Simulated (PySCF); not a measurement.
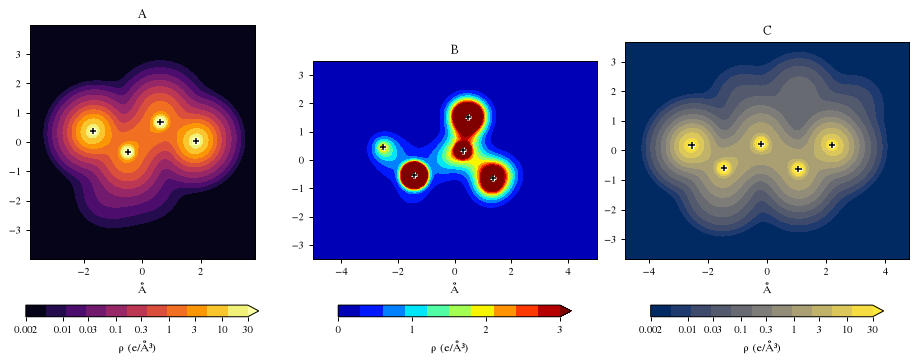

The electron density of 3 systems, each on a plane through atoms (crosses mark nuclei in the plane).

Theory: PBE0/pcSseg-1, SCF density, gas phase, non-relativistic (PySCF 2.14.0).

System 1: C2H7NOSi, the plane of atoms O4, C3 and Si5. Geometry: B3LYP-D3(BJ)/def2-SVP.

```xyz
12

C    -1.7707   -0.2733   -0.5159
N    -0.6537   -0.5525    0.3940
C     0.2459    0.5770    0.5440
O    -0.1100    1.6582    0.9414
Si    2.0404    0.1064    0.0120
H    -2.3714    0.6090   -0.2272
H    -2.4274   -1.1542   -0.5623
H    -1.3771   -0.1001   -1.5302
H    -1.0202   -0.7709    1.3247
H     1.9818   -0.3637   -1.4004
H     2.9579    1.2722    0.1345
H     2.5045   -1.0081    0.8857
```

System 2: C5H7F3O2 (SMILES FC(F)(F)C1COCOC1), the plane of atoms C2, C5 and C6. Geometry: PBE0-D3(BJ)/def2-SVP.

```yaml
atoms:
  - { symbol: F, position_ang: [2.6857, 1.1045, 0.1981] }
  - { symbol: C, position_ang: [1.9744, -0.0161, 0.3539] }
  - { symbol: F, position_ang: [2.7099, -1.0297, -0.1141] }
  - { symbol: F, position_ang: [1.8246, -0.2101, 1.6720] }
  - { symbol: C, position_ang: [0.6464, 0.0729, -0.3526] }
  - { symbol: C, position_ang: [-0.1577, -1.2230, -0.2339] }
  - { symbol: O, position_ang: [-1.4114, -1.0629, -0.8408] }
  - { symbol: C, position_ang: [-2.1159, 0.0036, -0.2926] }
  - { symbol: O, position_ang: [-1.4606, 1.2183, -0.4625] }
  - { symbol: C, position_ang: [-0.2103, 1.2271, 0.1715] }
  - { symbol: H, position_ang: [0.8627, 0.2538, -1.4173] }
  - { symbol: H, position_ang: [0.3526, -2.0553, -0.7369] }
  - { symbol: H, position_ang: [-0.2730, -1.4865, 0.8376] }
  - { symbol: H, position_ang: [-2.2908, -0.1803, 0.7930] }
  - { symbol: H, position_ang: [-3.0751, 0.0706, -0.8218] }
  - { symbol: H, position_ang: [0.2605, 2.1981, -0.0334] }
  - { symbol: H, position_ang: [-0.3288, 1.1271, 1.2700] }
```

System 3: C3H6F2 (SMILES C[C@H](F)CF), the plane of atoms C2, C4 and F5. Geometry: PBE0-D3(BJ)/def2-SVP.

```yaml
atoms:
  - { symbol: C, position_ang: [1.1955, -0.0722, -0.4775] }
  - { symbol: C, position_ang: [0.1209, -0.0891, 0.5780] }
  - { symbol: F, position_ang: [0.0925, -1.3176, 1.2070] }
  - { symbol: C, position_ang: [-1.2706, 0.1464, 0.0211] }
  - { symbol: F, position_ang: [-1.3305, 1.3950, -0.5404] }
  - { symbol: H, position_ang: [1.1739, 0.8880, -1.0123] }
  - { symbol: H, position_ang: [1.0287, -0.8828, -1.2035] }
  - { symbol: H, position_ang: [2.1891, -0.2043, -0.0262] }
  - { symbol: H, position_ang: [0.3254, 0.6795, 1.3452] }
  - { symbol: H, position_ang: [-1.5032, -0.6117, -0.7473] }
  - { symbol: H, position_ang: [-2.0161, 0.0715, 0.8300] }
```

### Match each panel to its system.

Panel A is system 3, C3H6F2: the plane holds C and F. C–F (1.37 Å): ρ is about 2.1 e/Å³ halfway, with its minimum of 1.7 e/Å³ about 0.5 Å from C. Panel B is system 1, C2H7NOSi: the plane holds N, C, O, Si and H. C–O (1.21 Å): ρ at the midpoint is about 3.3 e/Å³. Panel C is system 2, C5H7F3O2: the plane holds F, C and O. C–F (1.34 Å): ρ at the midpoint is about 2.4 e/Å³.

Timing: 3 timed runs behind this (PBE0/pcSseg-1 NMR shielding; inputs of 11 to 17 atoms) needed 9.9 to 35 s of wall time each, on one thread of various Arm Neoverse and Intel Xeon processors. The hosts were shared with other jobs, which can slow a run.
